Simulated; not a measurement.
# Run report: K8Nb8AlO24, geometry relaxation (part 1 of 2)

System: K8Nb8AlO24 (defect cell, 41 atoms in the cell).
Method: DFT, PBEsol, PAW, plane waves.

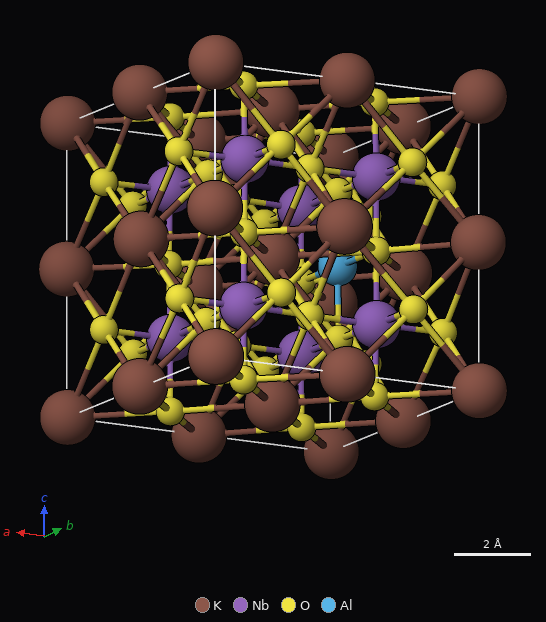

The input geometry (ball-and-stick view of the cell of the calculation, seen at an oblique angle).

Summary:

- outcome: converged
- electrons treated: 323
- free energy: −62117.0285 eV
- Fermi energy: 11.433 eV
- net moment of the cell: 3.00 μB
- largest force (length of the vector) at the end: 0.025 eV/Å
- hardware: 8 threads of Intel Xeon, 14 GiB of memory available, shared host
- wall time: 56 s (CPU time 6.5 min)
- peak memory: 1.7 GiB

The k-point mesh is coarse for a cell of this size, so the results may not be converged.

Input file:
```yaml
crystal:
  lattice:
    - [7.972960, 0.000000, 0.000000]
    - [0.000000, 7.972960, 0.000000]
    - [0.000000, 0.000000, 7.972960]
  atoms:
    - { symbol: K, position: [0.994394, 0.995397, 0.002268] }
    - { symbol: K, position: [0.999564, 0.997462, 0.505440] }
    - { symbol: K, position: [0.000812, 0.493546, 0.003778] }
    - { symbol: K, position: [0.000176, 0.501284, 0.503325], spin: 0.143 }
    - { symbol: K, position: [0.498738, 0.000408, 0.998230] }
    - { symbol: K, position: [0.506813, 0.996740, 0.500730] }
    - { symbol: K, position: [0.501706, 0.500381, 0.000262] }
    - { symbol: K, position: [0.501306, 0.497521, 0.501760], spin: 0.143 }
    - { symbol: Nb, position: [0.250633, 0.248702, 0.251963] }
    - { symbol: Nb, position: [0.250334, 0.249267, 0.745522] }
    - { symbol: Nb, position: [0.249126, 0.754352, 0.247544] }
    - { symbol: Nb, position: [0.248849, 0.751870, 0.749684] }
    - { symbol: Nb, position: [0.749019, 0.252785, 0.246408] }
    - { symbol: Nb, position: [0.746481, 0.248793, 0.752378] }
    - { symbol: Nb, position: [0.752478, 0.752844, 0.251794] }
    - { symbol: Nb, position: [0.748445, 0.754575, 0.751197] }
    - { symbol: O, position: [0.248300, 0.247411, 0.003299] }
    - { symbol: O, position: [0.249944, 0.248057, 0.499645], spin: 0.143 }
    - { symbol: O, position: [0.254640, 0.751225, 0.003128] }
    - { symbol: O, position: [0.248961, 0.751723, 0.498108], spin: 0.143 }
    - { symbol: O, position: [0.748434, 0.250707, 0.998389] }
    - { symbol: O, position: [0.753583, 0.248796, 0.496802] }
    - { symbol: O, position: [0.751456, 0.750521, 0.002366] }
    - { symbol: O, position: [0.748172, 0.748800, 0.502226] }
    - { symbol: O, position: [0.998212, 0.247704, 0.247491] }
    - { symbol: O, position: [0.999323, 0.248568, 0.748970] }
    - { symbol: O, position: [0.995745, 0.752551, 0.249732] }
    - { symbol: O, position: [0.998201, 0.751456, 0.750379] }
    - { symbol: O, position: [0.497709, 0.251902, 0.252307] }
    - { symbol: O, position: [0.498965, 0.246734, 0.750985] }
    - { symbol: O, position: [0.500311, 0.748751, 0.250031] }
    - { symbol: O, position: [0.499137, 0.748187, 0.750994] }
    - { symbol: O, position: [0.249439, 0.003594, 0.247372] }
    - { symbol: O, position: [0.251899, 0.001293, 0.747664] }
    - { symbol: O, position: [0.249339, 0.497624, 0.250445], spin: 0.143 }
    - { symbol: O, position: [0.252072, 0.497812, 0.751368], spin: 0.143 }
    - { symbol: O, position: [0.749421, 0.001551, 0.246778] }
    - { symbol: O, position: [0.749944, 0.999742, 0.749941] }
    - { symbol: O, position: [0.753074, 0.499294, 0.250860] }
    - { symbol: O, position: [0.746264, 0.501022, 0.753694] }
    - { symbol: Al, position: [0.250757, 0.494240, 0.499351], spin: 0.143 }
  symmetry: { detect: false }
kpoints:
  mp_grid: { grid: [1, 1, 1], shift: [0.25, 0.25, 0.25] }
hamiltonian:
  xc: pbesol
magnetization:
  spin_polarized: true
scf:
  occupations: { method: fermi_dirac, width: 0.01 }
relax:
  f_tol: 0.03
  max_steps: 80
  escape_saddle: false
  adjacent_minimum: "off"
output:
  forces: true
  eigenvalues: true
  populations: true
```

Launched with:
```bash
dft run in.yaml --threads 8 --pin off --max-ram 13300MiB --runs-dir r --events-out ev --progress --plain
```

Log:
```
Pseudopotentials: kind: paw
Functional definition: PBEsol
  exchange = pbesol_x
  correlation = pbesol_c
Crystal: 41 atoms, lattice volume = 506.826 Å³
Basis set: ecut = 420 eV, 9843 PW (Γ), exchange–correlation on 108×108×108 points (8 copies of the dense FFT grid, shifted against one another)
Bands: 204, of which v1, the nominal top of the filled ones, is band 162 counted from 1 (161 counted from 0)
Symmetry: 1 space group operations
k-points: 1
Non-local potential: K, projectors of the file, l = 0: 3, l = 1: 2, l = 2: 2
Non-local potential: Nb, projectors of the file, l = 0: 3, l = 1: 2, l = 2: 2, l = 3: 1
Non-local potential: O, projectors of the file, l = 0: 2, l = 1: 2, l = 2: 1
Non-local potential: Al, projectors of the file, l = 0: 2, l = 1: 2, l = 2: 1
PAW form: soft (Blöchl's): semilocal exchange-correlation on the pseudo side does not see the compensation charge
PAW frozen core: K, regenerated for the run's functional, and the local potential with it (the file was generated under x = pbe(κ = 0.804, μ = 0.2195149727645171), c = pbe(β = 0.06672455060314922))
PAW frozen core: Nb, regenerated for the run's functional, and the local potential with it (the file was generated under x = pbe(κ = 0.804, μ = 0.2195149727645171), c = pbe(β = 0.06672455060314922))
PAW frozen core: O, regenerated for the run's functional, and the local potential with it (the file was generated under x = pbe(κ = 0.804, μ = 0.2195149727645171), c = pbe(β = 0.06672455060314922))
PAW frozen core: Al, regenerated for the run's functional, and the local potential with it (the file was generated under x = pbe(κ = 0.804, μ = 0.2195149727645171), c = pbe(β = 0.06672455060314922))
PAW one-centre angular grid: K, 110 points (default); XC on 64 Gauss nodes
PAW one-centre angular grid: Nb, 590 points (default); XC on 64 Gauss nodes
PAW one-centre angular grid: O, 110 points (default); XC on 64 Gauss nodes
PAW one-centre angular grid: Al, 110 points (default); XC on 64 Gauss nodes
Initial density: superposition of atomic densities (chi_scale 0.1, normalization cell, long waves kept (reshape's long-wave potential 0.07 eV rms))
Starting moments: Σ|m| = 1.001 μB on 7 of 41 sites
Initial wavefunctions: pseudopotential atomic-orbital guess
Functional: x = pbesol(κ = 0.804, μ = 0.12345679012345678), c = pbesol(β = 0.046)
SCF iter   1: F=—  HF=-62110.812034 eV  |F-HF|=—  |Δ(HF+E_count)|=         —  Δρ=3.56e-2 (↑3.56e-2 ↓3.47e-2)  dr2=3.00e1  dr2_m=5.79e-2  M=0.425 μB ∫|m|=0.482 μB  β_m=0.30  ethr=3.10e-3  ⟨swp⟩=6.0  Hψ=1761  notcnv=0  defer=37
Mixer restart at iter 1: flushing history
preconditioner: auto → Kerker (q_TF=auto, 2.531 Å⁻¹)  [metal: Δε(μ)=0.018 eV  Ē_g=13.434 eV  σ=0.010 eV  W_gap=0.42  n_scr=146 (ndim 8)  ℏωp=25.7 eV  f_vac=0.000  D(μ)=41.29/eV (n_scr^D=460)]
spin=Collinear: Kerker preconditioning applied to the charge; magnetization (m = ρ↑ − ρ↓) channel mixes plain (no charge-response kernel on spin).
SCF iter   2: F=—  HF=-62109.166719 eV  |F-HF|=—  |Δ(HF+E_count)|=    1.65e0  Δρ=2.45e-2 (↑2.40e-2 ↓2.45e-2)  dr2=1.39e1  dr2_m=3.85e-2  M=0.632 μB ∫|m|=0.670 μB  β_m=0.55  ethr=3.10e-3  ⟨swp⟩=2.0  Hψ=484  notcnv=0  defer=70
preconditioner: auto → Resta (q_TF=auto, 2.531 Å⁻¹)  ε∞=4.8  [insulator: Δε(μ)=0.029 eV  Ē_g=13.180 eV  σ=0.010 eV  W_gap=0.63  n_scr=146 (ndim 8)  ℏωp=25.7 eV  f_vac=0.000  D(μ)=31.15/eV (n_scr^D=304)  ε∞_Penn≈4.8]
spin=Collinear: Resta preconditioning applied to the charge; magnetization (m = ρ↑ − ρ↓) channel mixes plain (no charge-response kernel on spin).
SCF iter   3: F=—  HF=-62111.327345 eV  |F-HF|=—  |Δ(HF+E_count)|=    2.16e0  Δρ=7.57e-3 (↑6.72e-3 ↓7.57e-3)  dr2=1.44e0  dr2_m=9.84e-3  M=0.995 μB ∫|m|=1.029 μB  β_m=0.63  ethr=3.10e-3  ⟨swp⟩=2.0  Hψ=678  notcnv=0  defer=70
SCF iter   4: F=—  HF=-62111.513921 eV  |F-HF|=—  |Δ(HF+E_count)|=   1.87e-1  Δρ=4.36e-3 (↑4.36e-3 ↓3.14e-3)  dr2=3.86e-1  dr2_m=8.16e-3  M=0.999 μB ∫|m|=1.090 μB  β_m=0.69  ethr=4.46e-4  ⟨swp⟩=4.5  Hψ=766  notcnv=0  defer=62
SCF iter   5: F=—  HF=-62111.511164 eV  |F-HF|=—  |Δ(HF+E_count)|=   2.76e-3  Δρ=4.76e-3 (↑4.76e-3 ↓1.86e-3)  dr2=5.88e-1  dr2_m=1.81e-2  M=1.000 μB ∫|m|=1.122 μB  β_m=0.58  ethr=1.20e-4  ⟨swp⟩=5.0  Hψ=602  notcnv=0  defer=64
SCF iter   6: F=—  HF=-62111.472258 eV  |F-HF|=—  |Δ(HF+E_count)|=   3.89e-2  Δρ=1.47e-3 (↑1.47e-3 ↓1.31e-3)  dr2=4.14e-2  dr2_m=8.76e-4  M=1.000 μB ∫|m|=1.102 μB  β_m=0.53  ethr=1.20e-4  ⟨swp⟩=6.5  Hψ=482  notcnv=0  defer=63
SCF iter   7: F=—  HF=-62111.466332 eV  |F-HF|=—  |Δ(HF+E_count)|=         —  Δρ=7.05e-4 (↑7.05e-4 ↓5.20e-4)  dr2=8.34e-3  dr2_m=3.19e-4  M=1.000 μB ∫|m|=1.109 μB  β_m=0.53  ethr=1.28e-5  ⟨swp⟩=5.5  Hψ=619  notcnv=0  defer=64
Mixer restart at iter 7: flushing history
SCF iter   8: F=—  HF=-62111.460605 eV  |F-HF|=—  |Δ(HF+E_count)|=   5.73e-3  Δρ=6.18e-4 (↑6.18e-4 ↓2.69e-4)  dr2=7.57e-3  dr2_m=3.11e-4  M=1.000 μB ∫|m|=1.111 μB  β_m=0.49  ethr=2.58e-6  ⟨swp⟩=6.0  Hψ=630  notcnv=0  defer=64
SCF iter   9: F=—  HF=-62111.460301 eV  |F-HF|=—  |Δ(HF+E_count)|=   3.04e-4  Δρ=3.17e-4 (↑3.17e-4 ↓1.74e-4)  dr2=1.91e-3  dr2_m=8.01e-5  M=1.000 μB ∫|m|=1.113 μB  β_m=0.53  ethr=2.34e-6  ⟨swp⟩=4.5  Hψ=432  notcnv=0  defer=63
SCF iter  10: F=—  HF=-62111.460410 eV  |F-HF|=—  |Δ(HF+E_count)|=   1.09e-4  Δρ=2.67e-4 (↑2.67e-4 ↓1.95e-4)  dr2=1.53e-3  dr2_m=4.30e-5  M=1.000 μB ∫|m|=1.114 μB  β_m=0.44  ethr=5.93e-7  ⟨swp⟩=2.0  Hψ=572  notcnv=0  defer=62
SCF iter  11: F=—  HF=-62111.460296 eV  |F-HF|=—  |Δ(HF+E_count)|=   1.14e-4  Δρ=7.61e-5 (↑7.61e-5 ↓7.48e-5)  dr2=1.25e-4  dr2_m=2.13e-6  M=1.000 μB ∫|m|=1.115 μB  β_m=0.39  ethr=4.73e-7  ⟨swp⟩=2.0  Hψ=492  notcnv=0  defer=62
SCF iter  12: F=—  HF=-62111.460282 eV  |F-HF|=—  |Δ(HF+E_count)|=   1.44e-5  Δρ=2.42e-5 (↑2.42e-5 ↓2.21e-5)  dr2=9.20e-6  dr2_m=3.64e-7  M=1.000 μB ∫|m|=1.116 μB  β_m=0.53  ethr=3.88e-8  ⟨swp⟩=2.5  Hψ=615  notcnv=0  defer=62
SCF iter  13: F=—  HF=-62111.460286 eV  |F-HF|=—  |Δ(HF+E_count)|=   3.70e-6  Δρ=1.23e-5 (↑1.23e-5 ↓8.84e-6)  dr2=1.57e-6  dr2_m=1.04e-7  M=1.000 μB ∫|m|=1.116 μB  β_m=0.63  ethr=2.85e-9  ⟨swp⟩=12.0  Hψ=1934  notcnv=0
SCF iter  14: F=-62111.460286 eV  HF=-62111.460286 eV  |F-HF|=8.53e-8  |Δ(HF+E_count)|=   5.33e-8  Δρ=3.59e-6 (↑3.59e-6 ↓2.90e-6)  dr2=1.90e-7  dr2_m=1.06e-8  M=1.000 μB ∫|m|=1.116 μB  ethr=4.88e-10  ⟨swp⟩=2.0  Hψ=739  notcnv=0
SCF 1 converged in 14 iterations: F = -62111.460286 eV  dr2 = 1.90e-7
  greatest PAW one-centre occupation: 0.998 electrons in one spin orbital (limit 2), on the Nb atom at site 12 (counted from 0), in its partial waves of l = 0
relax step   1: F+E_penalty+E_count = -62111.46028572 eV  Δ(F+E_penalty+E_count) = +0.000e0 eV  max|allowed force component| = 6.898e0 eV/Å  Δτ_max = 0.0000 Å  (14 SCF iters, dr2 threshold 2.25e-5 eV, accepted)
Initial density: handed on by an earlier stage of this run
Starting moments: Σ|m| = 1.001 μB on 7 of 41 sites; this step starts from the density that it was given
Initial wavefunctions: those handed on with the density
SCF iter   1: F=—  HF=-62116.067027 eV  |F-HF|=—  |Δ(HF+E_count)|=         —  Δρ=1.33e-2 (↑1.33e-2 ↓1.31e-2)  dr2=1.31e1  dr2_m=1.31e-2  M=1.000 μB ∫|m|=1.125 μB  β_m=0.30  ethr=3.10e-3  ⟨swp⟩=5.0  Hψ=1017  notcnv=0  defer=48
preconditioner: auto → Resta (q_TF=auto, 2.531 Å⁻¹)  ε∞=5.1  [insulator: Δε(μ)=0.072 eV  Ē_g=12.758 eV  σ=0.010 eV  W_gap=0.95  n_scr=146 (ndim 8)  ℏωp=25.7 eV  f_vac=0.012  D(μ)=5.37/eV (n_scr^D=26)  ε∞_Penn≈5.1]
spin=Collinear: Resta preconditioning applied to the charge; magnetization (m = ρ↑ − ρ↓) channel mixes plain (no charge-response kernel on spin).
SCF iter   2: F=—  HF=-62115.683892 eV  |F-HF|=—  |Δ(HF+E_count)|=   3.83e-1  Δρ=7.13e-3 (↑7.13e-3 ↓6.33e-3)  dr2=2.05e0  dr2_m=6.01e-3  M=1.000 μB ∫|m|=1.130 μB  β_m=0.27  ethr=3.10e-3  ⟨swp⟩=2.5  Hψ=492  notcnv=0  defer=61
SCF iter   3: F=—  HF=-62115.442553 eV  |F-HF|=—  |Δ(HF+E_count)|=   2.41e-1  Δρ=4.61e-3 (↑4.61e-3 ↓4.50e-3)  dr2=8.04e-1  dr2_m=2.01e-3  M=1.000 μB ∫|m|=1.128 μB  β_m=0.57  ethr=6.34e-4  ⟨swp⟩=2.0  Hψ=430  notcnv=0  defer=61
SCF iter   4: F=—  HF=-62115.395265 eV  |F-HF|=—  |Δ(HF+E_count)|=   4.73e-2  Δρ=7.82e-3 (↑7.82e-3 ↓7.04e-3)  dr2=4.20e0  dr2_m=1.01e-2  M=1.123 μB ∫|m|=1.220 μB  β_m=0.49  ethr=2.49e-4  ⟨swp⟩=3.0  Hψ=688  notcnv=0  defer=64  recentre
relax step   2: F+E_penalty+E_count = -62115.28959110 eV  Δ(F+E_penalty+E_count) = -3.829e0 eV  max|allowed force component| = 3.234e0 eV/Å  Δτ_max = 0.1991 Å  (15 SCF iters, dr2 threshold 1.00e-4 eV, accepted)
preconditioner: auto → Resta (q_TF=auto, 2.531 Å⁻¹)  ε∞=5.0  [insulator: Δε(μ)=0.080 eV  Ē_g=12.846 eV  σ=0.010 eV  W_gap=0.96  n_scr=146 (ndim 8)  ℏωp=25.7 eV  f_vac=0.014  D(μ)=3.61/eV (n_scr^D=18)  ε∞_Penn≈5.0]
spin=Collinear: Resta preconditioning applied to the charge; magnetization (m = ρ↑ − ρ↓) channel mixes plain (no charge-response kernel on spin).
Mixer restart at iter 17: flushing history
iteration 17: the SCF's residuals had fallen too slowly under its mixing. It goes on by minimising its free energy, and can end on another state than longer mixing would; under `scf.algorithm: density_mixing` no SCF does so, but by `scf.convergence.dm_fallback`
relax step   3: F+E_penalty+E_count = -62116.91289740 eV  Δ(F+E_penalty+E_count) = -1.623e0 eV  max|allowed force component| = 6.109e-1 eV/Å  Δτ_max = 0.1974 Å  (22 SCF iters, dr2 threshold 1.00e-4 eV, accepted)
preconditioner: auto → Kerker (q_TF=auto, 2.531 Å⁻¹)  [metal: Δε(μ)=0.008 eV  Ē_g=12.769 eV  σ=0.010 eV  W_gap=0.20  n_scr=146 (ndim 8)  ℏωp=25.7 eV  f_vac=0.013  D(μ)=48.95/eV (n_scr^D=618)]
spin=Collinear: Kerker preconditioning applied to the charge; magnetization (m = ρ↑ − ρ↓) channel mixes plain (no charge-response kernel on spin).
relax step   4: F+E_penalty+E_count = -62117.00297765 eV  Δ(F+E_penalty+E_count) = -9.008e-2 eV  max|allowed force component| = 2.368e-1 eV/Å  Δτ_max = 0.0770 Å  (15 SCF iters, dr2 threshold 2.33e-5 eV, accepted)
preconditioner: auto → Resta (q_TF=auto, 2.531 Å⁻¹)  ε∞=5.0  [insulator: Δε(μ)=0.053 eV  Ē_g=12.802 eV  σ=0.010 eV  W_gap=0.87  n_scr=146 (ndim 8)  ℏωp=25.7 eV  f_vac=0.013  D(μ)=14.11/eV (n_scr^D=92)  ε∞_Penn≈5.0]
spin=Collinear: Resta preconditioning applied to the charge; magnetization (m = ρ↑ − ρ↓) channel mixes plain (no charge-response kernel on spin).
relax step   5: F+E_penalty+E_count = -62117.02398604 eV  Δ(F+E_penalty+E_count) = -2.101e-2 eV  max|allowed force component| = 9.615e-2 eV/Å  Δτ_max = 0.0463 Å  (11 SCF iters, dr2 threshold 3.51e-6 eV, accepted)
preconditioner: auto → Resta (q_TF=auto, 2.531 Å⁻¹)  ε∞=5.0  [insulator: Δε(μ)=0.053 eV  Ē_g=12.794 eV  σ=0.010 eV  W_gap=0.87  n_scr=146 (ndim 8)  ℏωp=25.7 eV  f_vac=0.013  D(μ)=14.59/eV (n_scr^D=92)  ε∞_Penn≈5.0]
spin=Collinear: Resta preconditioning applied to the charge; magnetization (m = ρ↑ − ρ↓) channel mixes plain (no charge-response kernel on spin).
relax step   6: F+E_penalty+E_count = -62117.02637296 eV  Δ(F+E_penalty+E_count) = -2.387e-3 eV  max|allowed force component| = 4.558e-2 eV/Å  Δτ_max = 0.0061 Å  (10 SCF iters, dr2 threshold 1.39e-6 eV, accepted)
preconditioner: auto → Resta (q_TF=auto, 2.531 Å⁻¹)  ε∞=5.0  [insulator: Δε(μ)=0.055 eV  Ē_g=12.793 eV  σ=0.010 eV  W_gap=0.88  n_scr=146 (ndim 8)  ℏωp=25.7 eV  f_vac=0.013  D(μ)=14.20/eV (n_scr^D=92)  ε∞_Penn≈5.0]
spin=Collinear: Resta preconditioning applied to the charge; magnetization (m = ρ↑ − ρ↓) channel mixes plain (no charge-response kernel on spin).
relax step   7: F+E_penalty+E_count = -62117.02583546 eV  Δ(F+E_penalty+E_count) = +5.375e-4 eV  max|allowed force component| = 7.356e-2 eV/Å  Δτ_max = 0.0156 Å  (13 SCF iters, rejected (line search))
preconditioner: auto → Resta (q_TF=auto, 2.531 Å⁻¹)  ε∞=5.0  [insulator: Δε(μ)=0.055 eV  Ē_g=12.793 eV  σ=0.010 eV  W_gap=0.88  n_scr=146 (ndim 8)  ℏωp=25.7 eV  f_vac=0.013  D(μ)=14.26/eV (n_scr^D=92)  ε∞_Penn≈5.0]
spin=Collinear: Resta preconditioning applied to the charge; magnetization (m = ρ↑ − ρ↓) channel mixes plain (no charge-response kernel on spin).
iter 11 did not close the SCF: its close was put off for a magnetic moment that had not settled (scf_convergence_deferred on its scf_iter line)
SCF iter  11: F=-62117.027266 eV  HF=-62117.027266 eV  |F-HF|=1.59e-8  |Δ(HF+E_count)|=   3.13e-9  Δρ=9.45e-7 (↑9.45e-7 ↓2.17e-7)  dr2=1.78e-8  dr2_m=9.25e-10  M=3.000 μB ∫|m|=3.342 μB  β_m=0.79  ethr=3.46e-12  ⟨swp⟩=1.0  Hψ=947  notcnv=0
SCF iter  12: F=-62117.027266 eV  HF=-62117.027266 eV  |F-HF|=6.96e-9  |Δ(HF+E_count)|=  4.07e-10  Δρ=6.15e-7 (↑6.15e-7 ↓9.43e-8)  dr2=7.77e-9  dr2_m=4.01e-10  M=3.000 μB ∫|m|=3.342 μB  ethr=3.46e-12  ⟨swp⟩=1.0  Hψ=824  notcnv=0
SCF 8 converged in 12 iterations: F = -62117.027266 eV  dr2 = 7.77e-9
relax step   8: F+E_penalty+E_count = -62117.02726584 eV  Δ(F+E_penalty+E_count) = -8.929e-4 eV  max|allowed force component| = 3.727e-2 eV/Å  Δτ_max = 0.0062 Å  (12 SCF iters, accepted)
SCF iter   1: F=—  HF=-62117.027966 eV  |F-HF|=—  |Δ(HF+E_count)|=         —  Δρ=6.25e-4 (↑6.25e-4 ↓5.76e-4)  dr2=5.28e-3  dr2_m=2.10e-4  M=3.000 μB ∫|m|=3.342 μB  β_m=0.65  ethr=1.02e-5  ⟨swp⟩=3.0  Hψ=821  notcnv=0  defer=67
preconditioner: auto → Resta (q_TF=auto, 2.531 Å⁻¹)  ε∞=5.0  [insulator: Δε(μ)=0.054 eV  Ē_g=12.792 eV  σ=0.010 eV  W_gap=0.87  n_scr=146 (ndim 8)  ℏωp=25.7 eV  f_vac=0.013  D(μ)=14.50/eV (n_scr^D=92)  ε∞_Penn≈5.0]
spin=Collinear: Resta preconditioning applied to the charge; magnetization (m = ρ↑ − ρ↓) channel mixes plain (no charge-response kernel on spin).
SCF iter   2: F=—  HF=-62117.028844 eV  |F-HF|=—  |Δ(HF+E_count)|=   8.78e-4  Δρ=4.99e-4 (↑4.99e-4 ↓2.51e-4)  dr2=4.45e-3  dr2_m=2.35e-4  M=3.000 μB ∫|m|=3.342 μB  β_m=0.42  ethr=1.64e-6  ⟨swp⟩=2.0  Hψ=623  notcnv=0  defer=67
SCF iter   3: F=—  HF=-62117.028589 eV  |F-HF|=—  |Δ(HF+E_count)|=   2.55e-4  Δρ=2.23e-4 (↑2.23e-4 ↓1.95e-4)  dr2=7.27e-4  dr2_m=3.32e-5  M=3.000 μB ∫|m|=3.342 μB  β_m=0.45  ethr=1.38e-6  ⟨swp⟩=1.5  Hψ=409  notcnv=0  defer=67
SCF iter   4: F=—  HF=-62117.028537 eV  |F-HF|=—  |Δ(HF+E_count)|=   5.21e-5  Δρ=7.55e-5 (↑7.33e-5 ↓7.55e-5)  dr2=7.15e-5  dr2_m=2.50e-6  M=3.000 μB ∫|m|=3.342 μB  β_m=0.51  ethr=2.25e-7  ⟨swp⟩=1.5  Hψ=409  notcnv=0  defer=67
SCF iter   5: F=—  HF=-62117.028532 eV  |F-HF|=—  |Δ(HF+E_count)|=   4.91e-6  Δρ=2.75e-5 (↑2.75e-5 ↓2.47e-5)  dr2=1.06e-5  dr2_m=3.79e-7  M=3.000 μB ∫|m|=3.342 μB  β_m=0.55  ethr=2.21e-8  ⟨swp⟩=2.0  Hψ=545  notcnv=0  defer=67
SCF iter   6: F=—  HF=-62117.028534 eV  |F-HF|=—  |Δ(HF+E_count)|=   1.71e-6  Δρ=1.17e-5 (↑1.17e-5 ↓5.65e-6)  dr2=2.83e-6  dr2_m=1.19e-7  M=3.000 μB ∫|m|=3.342 μB  β_m=0.74  ethr=3.28e-9  ⟨swp⟩=2.0  Hψ=554  notcnv=0  defer=67
SCF iter   7: F=—  HF=-62117.028534 eV  |F-HF|=—  |Δ(HF+E_count)|=   1.92e-7  Δρ=5.94e-6 (↑5.94e-6 ↓4.22e-6)  dr2=7.37e-7  dr2_m=2.06e-8  M=3.000 μB ∫|m|=3.342 μB  β_m=0.65  ethr=8.75e-10  ⟨swp⟩=2.0  Hψ=551  notcnv=0  defer=67
SCF iter   8: F=—  HF=-62117.028534 eV  |F-HF|=—  |Δ(HF+E_count)|=   9.64e-8  Δρ=3.10e-6 (↑3.10e-6 ↓1.52e-6)  dr2=1.57e-7  dr2_m=1.10e-8  M=3.000 μB ∫|m|=3.342 μB  β_m=0.66  ethr=2.28e-10  ⟨swp⟩=2.0  Hψ=542  notcnv=0  defer=67
SCF iter   9: F=—  HF=-62117.028534 eV  |F-HF|=—  |Δ(HF+E_count)|=   3.26e-8  Δρ=2.81e-6 (↑2.81e-6 ↓1.09e-6)  dr2=1.29e-7  dr2_m=9.40e-9  M=3.000 μB ∫|m|=3.342 μB  β_m=0.67  ethr=4.86e-11  ⟨swp⟩=1.0  Hψ=408  notcnv=0  defer=67
SCF iter  10: F=—  HF=-62117.028534 eV  |F-HF|=—  |Δ(HF+E_count)|=   1.98e-8  Δρ=1.79e-6 (↑1.79e-6 ↓5.08e-7)  dr2=5.87e-8  dr2_m=3.53e-9  M=3.000 μB ∫|m|=3.342 μB  β_m=0.79  ethr=4.01e-11  ⟨swp⟩=2.0  Hψ=480  notcnv=0  defer=67
iter 11 did not close the SCF: its close was put off for a magnetic moment that had not settled (scf_convergence_deferred on its scf_iter line)
SCF iter  11: F=-62117.028534 eV  HF=-62117.028534 eV  |F-HF|=1.80e-8  |Δ(HF+E_count)|=   1.53e-8  Δρ=1.11e-6 (↑1.11e-6 ↓5.41e-7)  dr2=2.21e-8  dr2_m=1.07e-9  M=3.000 μB ∫|m|=3.342 μB  β_m=0.71  ethr=1.82e-11  ⟨swp⟩=9.0  Hψ=1574  notcnv=0
SCF iter  12: F=-62117.028534 eV  HF=-62117.028534 eV  |F-HF|=5.44e-9  |Δ(HF+E_count)|=   1.14e-9  Δρ=5.07e-7 (↑5.07e-7 ↓1.99e-7)  dr2=6.50e-9  dr2_m=2.20e-10  M=3.000 μB ∫|m|=3.342 μB  ethr=6.85e-12  ⟨swp⟩=1.5  Hψ=825  notcnv=0
SCF 9 converged in 12 iterations: F = -62117.028534 eV  dr2 = 6.50e-9
relax step   9: F+E_penalty+E_count = -62117.02853406 eV  Δ(F+E_penalty+E_count) = -1.268e-3 eV  max|allowed force component| = 2.422e-2 eV/Å  Δτ_max = 0.0141 Å  (12 SCF iters, accepted)
```
